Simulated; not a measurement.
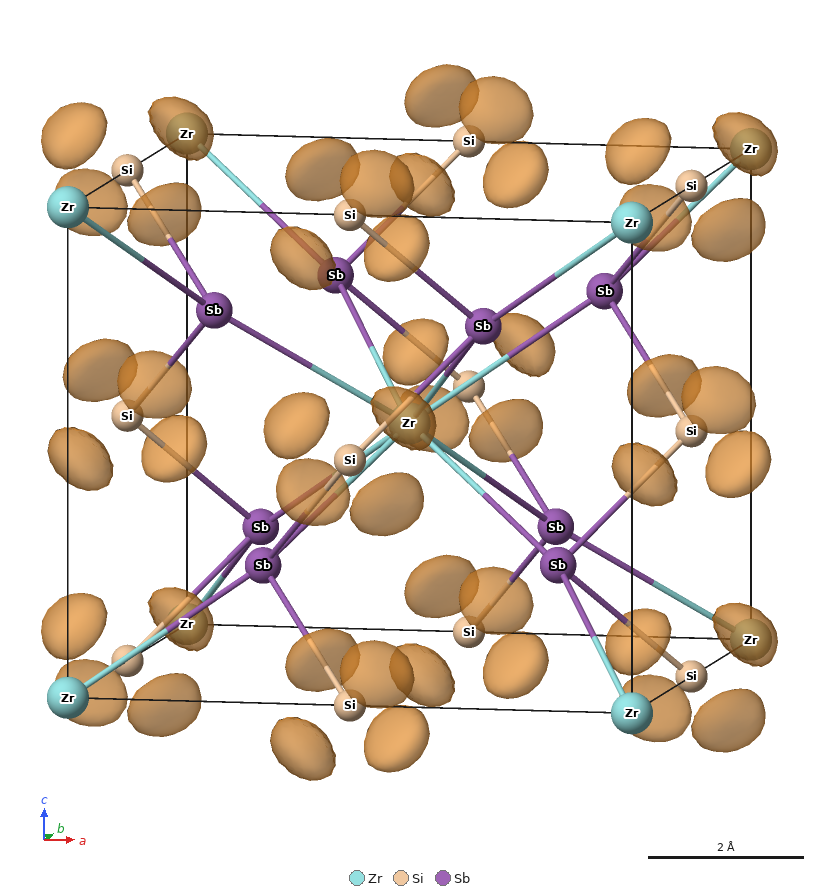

ZrSi$_{2}$Sb$_{4}$. Isosurface of the electron localisation function at 0.8 (orange), seen slightly off an axis. Only the valence region is drawn (cores and ρ < 0.01 e/Å³ removed). Sticks mark near contacts.

Space group I422; a cell that goes back to a database of computed crystals (as listed there, or changed since), not necessarily the ambient phase; started from the SrAl2Te4-97 prototype, which need not be the ambient phase.

These are results of DFT, r2SCAN+rVV10, plane waves, PAW, not measurements.

In a PAW calculation such maps are meaningful between the atoms, not at the nuclei.

**What do the ELF domains correspond to?**

The surface consists of 16 lobes of the valence shell of Si pointing towards Sb (polar bonds), counted in one cell of 14 atoms. Any copies at cell faces, edges or corners count once. Profiles from the grid: Si–Sb (2.61 Å): the ELF peaks at about 0.90 in the valence shell of Si, 0.9 Å from its nucleus, and is about 0.75 at the midpoint. Zr–Sb (3.14 Å): the ELF peaks at about 0.70 in the valence shell of Sb, 1.4 Å from its nucleus, and is about 0.55 at the midpoint.

The r2SCAN+rVV10 single point behind this (7 atoms in its input) took 23 s of wall time on 4 threads of Arm Neoverse V1, with a peak memory of 1.2 GiB. The command was `dft run input.yaml --threads 4 --pin off --max-ram 4608MiB --backend cpu --events-out ev --progress --plain --runs-dir out`. The host was shared, so the time is rough. The program was a development build.
